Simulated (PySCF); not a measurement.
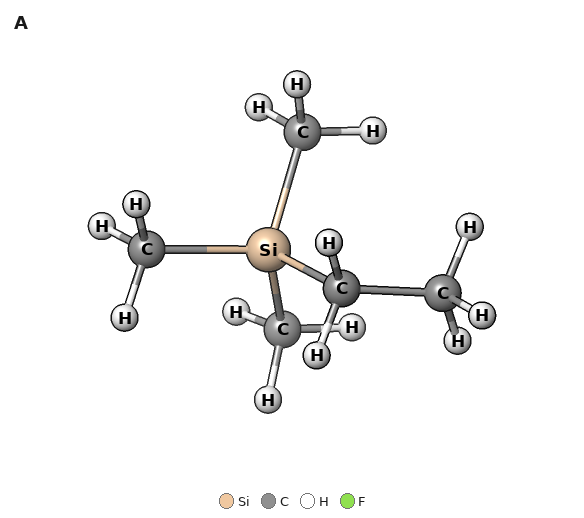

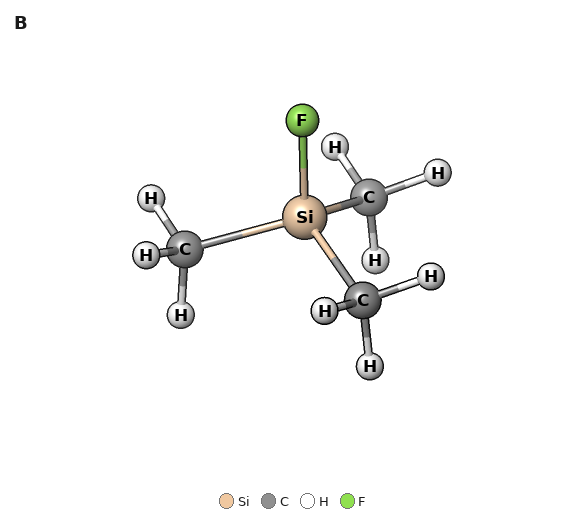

Two related species, optimised with PBE0-D3(BJ)/def2-SVP; properties computed with PySCF 2.14.0. Both: charge 0, singlet.

Question. Identify both.

Answer. A is SiEtMe3 (CC[Si](C)(C)C), B is SiFMe3 (C[Si](C)(C)F).

Compare them. With CAM-B3LYP/def2-SVPD: dipole moment (D), HOMO–LUMO gap (eV), HOMO energy (Kohn–Sham orbital) (eV), lowest vertical singlet excitation (eV), mean static polarisability (bohr³). With PBE0/pcSseg-1: shielding of Si (ppm), Hirshfeld charge of Si (e), IAO charge of Si (e). With PBE0-D3(BJ)/def2-SVP: mean Si–C length (Å).

| quantity | A | B |
| --- | --- | --- |
| dipole moment (D) | 0.08 | 2.08 |
| HOMO–LUMO gap (eV) | 10.35 | 11.13 |
| HOMO energy (Kohn–Sham orbital) (eV) | −9.21 | −10.08 |
| lowest vertical singlet excitation (eV) | 7.57 | 8.21 |
| mean static polarisability (bohr³) | 88.1 | 62.3 |
| shielding of Si (ppm) | 349.9 | 309.7 |
| Hirshfeld charge of Si (e) | 0.41 | 0.47 |
| IAO charge of Si (e) | 1.10 | 1.38 |
| mean Si–C length (Å) | 1.887 | 1.867 |

Each is one conformer, and no frequency run is at hand to confirm it as a minimum.

Wall time of the runs with 14 to 20 atoms in the input: PBE0/pcSseg-1 NMR shielding (2 runs), 40 to 96 s each; TDDFT CAM-B3LYP/def2-SVPD (2 runs), 71 s to 2.7 min each; PBE0-D3(BJ)/def2-SVP geometry optimisation (2 runs), 63 s to 3.3 min each. They ran on one thread of Intel Xeon at 2.5 GHz. Each time covers all that its run computed. The hosts were shared with other jobs, which can slow a run.
